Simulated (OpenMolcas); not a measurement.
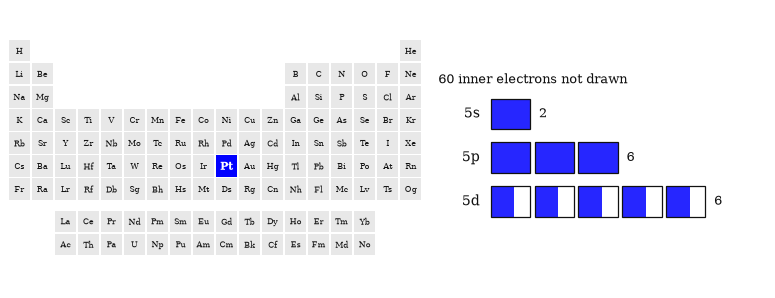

**Figure 1.** Left, the place of platinum in the periodic table; right, the outer shells of the leading configuration of the lowest level: a box for each of the 2l + 1 orbitals, shaded by the share of the shell that is filled, with the electron count at the right.

Multiconfigurational calculation: Pt⁴⁺ complex (part 1 of 2)

System: Pt⁴⁺ with 6 ligands (F; octahedron, 1.94 Å), neutralised by 6 outer point charges of +0.33 e, whose field is part of the energies.
Method: state-averaged CASSCF, active space 6 electrons in the shell 5d, basis ANO-RCC-VTZP on the metal and ANO-RCC-VDZP on the ligands, DKH2 scalar Hamiltonian, spin-orbit coupling by RASSI with atomic mean-field integrals (OpenMolcas).

## Input
```
&GATEWAY
Coord
7

Pt 0.0 0.0 0.0
F 1.940000 0.000000 0.000000
F 0.000000 1.940000 0.000000
F -1.940000 0.000000 0.000000
F 0.000000 -1.940000 0.000000
F 0.000000 0.000000 1.940000
F 0.000000 0.000000 -1.940000
Basis=Pt.ANO-RCC-VTZP,F.ANO-RCC-VDZP
Group=XYZ
NoMove
AngMom=0.0 0.0 0.0
AMFI
RICD
XField
3 Angstrom 0
4.340000 0.000000 0.000000 0.333333
0.000000 4.340000 0.000000 0.333333
0.000000 0.000000 4.340000 0.333333
&SEWARD
&RASSCF
FileOrb=start.orb
Symmetry=1
Spin=5
nActEl=6 0 0
Inactive=30 34
Ras2=5 0
CIRoot=5 5 1
SDav=5
CIMx=300
Iter=150 100
PrWF=0.3
OrbListing=Nothing
MaxOrb=0
LevShft=1.0
>>> COPY $Project.JobIph JOB001
&RASSCF
FileOrb=start.orb
Symmetry=1
Spin=3
nActEl=6 0 0
Inactive=30 34
Ras2=5 0
CIRoot=45 45 1
SDav=45
CIMx=300
Iter=150 100
PrWF=0.3
OrbListing=Nothing
MaxOrb=0
LevShft=1.0
>>> COPY $Project.JobIph JOB002
&RASSCF
FileOrb=start.orb
Symmetry=1
Spin=1
nActEl=6 0 0
Inactive=30 34
Ras2=5 0
CIRoot=50 50 1
SDav=50
CIMx=300
Iter=150 100
PrWF=0.3
OrbListing=Nothing
MaxOrb=0
LevShft=1.0
>>> COPY $Project.JobIph JOB003
&RASSI
NrOfJobIphs=3 5 45 50
1 2 3 4 5
1 2 3 4 5 6 7 8 9 10 11 12 13 14 15 16 17 18 19 20 21 22 23 24 25 26 27
28 29 30 31 32 33 34 35 36 37 38 39 40 41 42 43 44 45
1 2 3 4 5 6 7 8 9 10 11 12 13 14 15 16 17 18 19 20 21 22 23 24 25 26 27
28 29 30 31 32 33 34 35 36 37 38 39 40 41 42 43 44 45 46 47 48 49 50
IphNames
JOB001
JOB002
JOB003
EJob
SpinOrbit
DIPRint=1.0
SOCoupling=1000.0
Subsets=2
Property=9
'ANGMOM' 1 'ANGMOM' 2 'ANGMOM' 3 'MLTPL  1' 1 'MLTPL  1' 2 'MLTPL  1' 3
'AMFI' 1 'AMFI' 2 'AMFI' 3
SOProperty=3
'ANGMOM' 1 'ANGMOM' 2 'ANGMOM' 3
```

The file start.orb holds starting orbitals from an earlier step. A driver script formed the levels outside the program, from RASSI's spin-orbit matrix and the active-space energies, averaged over the components of each term or state.

Hardware: 1 thread of Arm Neoverse V1, 24 GiB of memory available, shared host.

Command:
```bash
OMP_NUM_THREADS=1 MOLCAS_MEM=2457 MOLCAS_PROJECT=a pymolcas a.inp > a.log  # once for each step of the input, in one work folder
```

## The program's output (extracts)
```
--- SEWARD ---
Basis set label: PT.ANO-RCC...8S7P5D3F1G.

      Electronic valence basis set:
      ------------------
      Associated Effective Charge  78.000000 au
      Associated Actual Charge     78.000000 au
      Nuclear Model: Point charge

      Shell  nPrim  nBasis  Cartesian Spherical Contaminant
         s      24       8        X
         p      21       7        X
         d      15       5                 X
         f      11       3                 X
         g       4       1                 X
                  Relativistic Douglas-Kroll-Hess integrals:
                    - DKH order of Hamiltonian: 2
                    - DKH order of Properties : 0
                  Atomic mean-field integrals
--- RASSCF ---
Wave function specifications:
      -----------------------------

      Number of closed shell electrons         128
      Number of electrons in active shells       6
      Max number of holes in RAS1 space          0
      Max nr of electrons in RAS3 space          0
      Number of inactive orbitals               64
      Number of active orbitals                  5
      Number of secondary orbitals              99
      Spin quantum number                      2.0
      State symmetry                             1
Orbital specifications:
      -----------------------

      Symmetry species                           1   2
                                                ag  au
      Frozen orbitals                            0   0
      Inactive orbitals                         30  34
      Active orbitals                            5   0
      RAS1 orbitals                              0   0
      RAS2 orbitals                              5   0
      RAS3 orbitals                              0   0
      Secondary orbitals                        49  50
      Deleted orbitals                           0   0
      Number of basis functions                 84  84
      Number of CSFs                             5
      Number of root(s) required                 5
      Iter CI   SX   CI       RASSCF       Energy    max ROT     max BLB   max BLB  Level Ln srch  Step   QN
          iter iter root      energy       change     param      element    value   shift minimum  type update
 Nr of preliminary CI iterations:   1
      Total energies have been shifted. Add               -18000.00 au
        1   1   11    0  -992.21756150    0.00E+00  -9.94E-02   33  48 1  4.73E-01*  1.41   0.00    SX    NO
        2   1   12    0  -993.34587667   -1.13E+00* -1.09E-01*  22  42 2  1.49E-01*  1.05   0.00    SX    NO
        3   1   12    0  -993.58918622   -2.43E-01*  6.55E-02   30  33 1  6.58E-02*  0.87   0.00    SX    NO
        4   1   12    0  -993.63442379   -4.52E-02*  3.25E-02   30  33 1  3.23E-02*  0.80   0.00    SX    NO
        5   1   11    0  -993.64599053   -1.16E-02*  3.01E-02   30  33 1  1.89E-02*  0.78   2.08    LS   YES
        6   1   11    0  -993.65019924   -4.21E-03*  1.25E-02   13  38 2  1.47E-02*  0.76   1.17    QN   YES
        7   1   11    0  -993.65140377   -1.20E-03*  4.79E-03   31  46 1 -6.79E-03*  0.75   1.21    QN   YES
        8   1   10    0  -993.65172650   -3.23E-04* -9.17E-04   31  52 1 -1.70E-03*  0.75   1.12    QN   YES
        9   1    9    0  -993.65175337   -2.69E-05* -2.88E-04   18  45 1 -6.63E-04*  0.75   1.24    QN   YES
       10   1    9    0  -993.65175680   -3.43E-06*  1.27E-04   18  45 1 -2.31E-04*  0.75   1.29    QN   YES
       11   1    8    0  -993.65175734   -5.41E-07* -6.36E-05   34  44 2 -7.26E-05   0.75   1.30    QN   YES
       12   1    7    0  -993.65175743   -8.98E-08*  3.21E-05   34  44 2 -3.63E-05   0.75   1.31    QN   YES
       13   1    6    0  -993.65175744   -1.62E-08* -1.88E-05   18  51 1 -1.36E-05   0.75   1.33    QN   YES
       14   1    6    0  -993.65175745   -3.39E-09  -8.80E-06   18  59 1  4.62E-06   0.75   1.29    QN   YES
      Convergence after 14 iterations
       15   1    6    0  -993.65175745   -6.44E-10  -8.80E-06   18  59 1  2.63E-06   0.75   1.29    QN   YES
      Natural orbitals and occupation numbers for root  1
      sym 1:   2.000000   1.000000   1.000000   1.000000   1.000000
      Natural orbitals and occupation numbers for root  2
      sym 1:   1.000000   1.000000   1.000000   2.000000   1.000000
      Natural orbitals and occupation numbers for root  3
      sym 1:   1.000000   2.000000   1.000000   1.000000   1.000000
::    RASSCF root number  1 Total energy: -18993.70797083
::    RASSCF root number  2 Total energy: -18993.70797083
::    RASSCF root number  3 Total energy: -18993.70797083
::    RASSCF root number  4 Total energy: -18993.56743737
::    RASSCF root number  5 Total energy: -18993.56743737
--- RASSCF ---
Wave function specifications:
      -----------------------------

      Number of closed shell electrons         128
      Number of electrons in active shells       6
      Max number of holes in RAS1 space          0
      Max nr of electrons in RAS3 space          0
      Number of inactive orbitals               64
      Number of active orbitals                  5
      Number of secondary orbitals              99
      Spin quantum number                      1.0
      State symmetry                             1
Orbital specifications:
      -----------------------

      Symmetry species                           1   2
                                                ag  au
      Frozen orbitals                            0   0
      Inactive orbitals                         30  34
      Active orbitals                            5   0
      RAS1 orbitals                              0   0
      RAS2 orbitals                              5   0
      RAS3 orbitals                              0   0
      Secondary orbitals                        49  50
      Deleted orbitals                           0   0
      Number of basis functions                 84  84
      Number of CSFs                            45
      Number of root(s) required                45
      Iter CI   SX   CI       RASSCF       Energy    max ROT     max BLB   max BLB  Level Ln srch  Step   QN
          iter iter root      energy       change     param      element    value   shift minimum  type update
 Nr of preliminary CI iterations:   1
      Total energies have been shifted. Add               -18000.00 au
        1   1   10    0  -993.54907423    0.00E+00  -1.35E-02   26  32 1 -1.19E-02*  0.78   0.00    SX    NO
        2   1   11    0  -993.55052671   -1.45E-03*  8.62E-03   26  32 1 -7.61E-03*  0.77   0.00    SX    NO
        3   1   10    0  -993.55110762   -5.81E-04*  6.07E-03   26  32 1 -5.37E-03*  0.77   0.00    SX    NO
        4   1   10    0  -993.55135978   -2.52E-04* -4.18E-03   26  32 1 -3.69E-03*  0.77   0.00    SX    NO
        5   1    9    0  -993.55147371   -1.14E-04* -6.12E-03   26  32 1 -2.59E-03*  0.77   2.50    LS   YES
        6   1    9    0  -993.55156165   -8.79E-05* -2.64E-03   26  32 1 -9.78E-04*  0.76   1.44    LS   YES
        7   1    9    0  -993.55157061   -8.96E-06*  5.12E-04   24  45 1 -6.78E-04*  0.76   1.01    QN   YES
        8   1    8    0  -993.55157399   -3.38E-06*  6.18E-04   24  45 1 -4.64E-04*  0.76   2.21    LS   YES
        9   1    8    0  -993.55157544   -1.45E-06*  5.08E-04   16  50 2  6.63E-04*  0.76   1.00    QN   YES
       10   1    8    0  -993.55157631   -8.67E-07*  2.89E-05   17  38 2  1.48E-04*  0.76   0.85    QN   YES
       11   1    7    0  -993.55157641   -9.99E-08*  1.25E-05   26  42 2  4.00E-05   0.76   1.43    LS   YES
       12   1    7    0  -993.55157642   -1.01E-08* -4.01E-05   17  38 2 -3.85E-05   0.76   1.00    QN   YES
       13   1    6    0  -993.55157643   -1.22E-08* -1.84E-05   32  44 2 -1.20E-05   0.76   1.53    QN   YES
       14   1    5    0  -993.55157643   -2.28E-09  -1.76E-06   26  52 2  4.87E-06   0.76   1.12    QN   YES
      Convergence after 14 iterations
       15   1    5    0  -993.55157643   -1.49E-10  -1.76E-06   24  51 1  2.78E-06   0.76   1.12    QN   YES
      Natural orbitals and occupation numbers for root  1
      sym 1:   1.988227   1.008318   0.008042   1.988269   1.007144
      Natural orbitals and occupation numbers for root  2
      sym 1:   0.008057   1.007128   1.008333   1.988269   1.988212
      Natural orbitals and occupation numbers for root  3
      sym 1:   1.988253   1.988269   0.008016   1.008293   1.007170
::    RASSCF root number  1 Total energy: -18993.77100640
::    RASSCF root number  2 Total energy: -18993.77100640
::    RASSCF root number  3 Total energy: -18993.77100640
::    RASSCF root number  4 Total energy: -18993.74586082
::    RASSCF root number  5 Total energy: -18993.74586082
::    RASSCF root number  6 Total energy: -18993.74586082
::    RASSCF root number  7 Total energy: -18993.63870553
::    RASSCF root number  8 Total energy: -18993.63870553
::    RASSCF root number  9 Total energy: -18993.63870553
::    RASSCF root number 10 Total energy: -18993.63690415
::    RASSCF root number 11 Total energy: -18993.63690415
::    RASSCF root number 12 Total energy: -18993.63690415
::    RASSCF root number 13 Total energy: -18993.62258307
::    RASSCF root number 14 Total energy: -18993.62258307
::    RASSCF root number 15 Total energy: -18993.62235297
::    RASSCF root number 16 Total energy: -18993.62235297
::    RASSCF root number 17 Total energy: -18993.62235297
::    RASSCF root number 18 Total energy: -18993.61200043
::    RASSCF root number 19 Total energy: -18993.61200043
::    RASSCF root number 20 Total energy: -18993.61200043
::    RASSCF root number 21 Total energy: -18993.56618625
::    RASSCF root number 22 Total energy: -18993.54906338
::    RASSCF root number 23 Total energy: -18993.54906338
::    RASSCF root number 24 Total energy: -18993.54906338
::    RASSCF root number 25 Total energy: -18993.49934266
::    RASSCF root number 26 Total energy: -18993.49934266
::    RASSCF root number 27 Total energy: -18993.49075924
::    RASSCF root number 28 Total energy: -18993.49075924
::    RASSCF root number 29 Total energy: -18993.49075924
::    RASSCF root number 30 Total energy: -18993.48753528
--- RASSCF ---
Wave function specifications:
      -----------------------------

      Number of closed shell electrons         128
      Number of electrons in active shells       6
      Max number of holes in RAS1 space          0
      Max nr of electrons in RAS3 space          0
      Number of inactive orbitals               64
      Number of active orbitals                  5
      Number of secondary orbitals              99
      Spin quantum number                      0.0
      State symmetry                             1
Orbital specifications:
      -----------------------

      Symmetry species                           1   2
                                                ag  au
      Frozen orbitals                            0   0
      Inactive orbitals                         30  34
      Active orbitals                            5   0
      RAS1 orbitals                              0   0
      RAS2 orbitals                              5   0
      RAS3 orbitals                              0   0
      Secondary orbitals                        49  50
      Deleted orbitals                           0   0
      Number of basis functions                 84  84
      Number of CSFs                            50
      Number of root(s) required                50
      Iter CI   SX   CI       RASSCF       Energy    max ROT     max BLB   max BLB  Level Ln srch  Step   QN
          iter iter root      energy       change     param      element    value   shift minimum  type update
 Nr of preliminary CI iterations:   1
      Total energies have been shifted. Add               -18000.00 au
        1   1    9    0  -993.50275754    0.00E+00   7.10E-03   26  34 1  6.29E-03*  0.75   0.00    SX    NO
        2   1   10    0  -993.50312923   -3.72E-04* -4.41E-03   26  34 1  3.91E-03*  0.75   0.00    SX    NO
        3   1   10    0  -993.50327756   -1.48E-04* -3.17E-03   26  34 1  2.81E-03*  0.75   0.00    SX    NO
        4   1    9    0  -993.50334248   -6.49E-05*  2.17E-03   26  34 1  1.92E-03*  0.75   0.00    SX    NO
        5   1    9    0  -993.50337219   -2.97E-05*  3.22E-03   26  34 1  1.37E-03*  0.75   2.50    LS   YES
        6   1    8    0  -993.50339553   -2.33E-05*  1.42E-03   26  34 1  5.43E-04*  0.75   1.44    LS   YES
        7   1    9    0  -993.50339797   -2.44E-06* -3.11E-04   34  46 1 -4.61E-04*  0.75   1.01    QN   YES
        8   1    8    0  -993.50339904   -1.07E-06* -5.06E-04   23  33 1 -2.72E-04*  0.75   1.31    QN   YES
        9   1    8    0  -993.50339967   -6.30E-07* -1.58E-04   14  50 2  7.95E-05   0.75   1.27    QN   YES
       10   1    6    0  -993.50339972   -5.15E-08* -1.95E-05   32  42 2 -1.99E-05   0.75   1.14    QN   YES
       11   1    6    0  -993.50339973   -4.96E-09   5.25E-06   26  42 2  8.83E-06   0.75   1.61    QN   YES
      Convergence after 11 iterations
       12   1    6    0  -993.50339973   -1.41E-09   5.25E-06   28  54 2  2.68E-06   0.75   1.61    QN   YES
      Natural orbitals and occupation numbers for root  1
      sym 1:   1.993244   0.010135   0.010135   1.993244   1.993244
      Natural orbitals and occupation numbers for root  2
      sym 1:   1.995389   0.007795   1.000287   1.001167   1.995362
      Natural orbitals and occupation numbers for root  3
      sym 1:   1.991592   0.996517   0.011555   1.995398   1.004938
::    RASSCF root number  1 Total energy: -18993.87489086
::    RASSCF root number  2 Total energy: -18993.74488438
::    RASSCF root number  3 Total energy: -18993.74488438
::    RASSCF root number  4 Total energy: -18993.74488438
::    RASSCF root number  5 Total energy: -18993.69956932
::    RASSCF root number  6 Total energy: -18993.69956932
::    RASSCF root number  7 Total energy: -18993.69956932
::    RASSCF root number  8 Total energy: -18993.60759997
::    RASSCF root number  9 Total energy: -18993.60759997
::    RASSCF root number 10 Total energy: -18993.60759997
::    RASSCF root number 11 Total energy: -18993.60300907
::    RASSCF root number 12 Total energy: -18993.60300906
::    RASSCF root number 13 Total energy: -18993.59872158
::    RASSCF root number 14 Total energy: -18993.57678297
::    RASSCF root number 15 Total energy: -18993.57678297
::    RASSCF root number 16 Total energy: -18993.57678297
::    RASSCF root number 17 Total energy: -18993.57500487
::    RASSCF root number 18 Total energy: -18993.57500487
::    RASSCF root number 19 Total energy: -18993.57500487
::    RASSCF root number 20 Total energy: -18993.57025964
::    RASSCF root number 21 Total energy: -18993.53594539
::    RASSCF root number 22 Total energy: -18993.53594539
::    RASSCF root number 23 Total energy: -18993.51274072
::    RASSCF root number 24 Total energy: -18993.51274072
::    RASSCF root number 25 Total energy: -18993.51274072
::    RASSCF root number 26 Total energy: -18993.47928585
::    RASSCF root number 27 Total energy: -18993.47928585
::    RASSCF root number 28 Total energy: -18993.45904179
::    RASSCF root number 29 Total energy: -18993.45676236
::    RASSCF root number 30 Total energy: -18993.45522457
```

(Continued in part 2.) Outcome of the run: converged.

Timing: the OpenMolcas run behind this (7 atoms in its input) took 76 s (wall time) on one thread of Arm Neoverse V1. The machine was shared, so the time is rough.
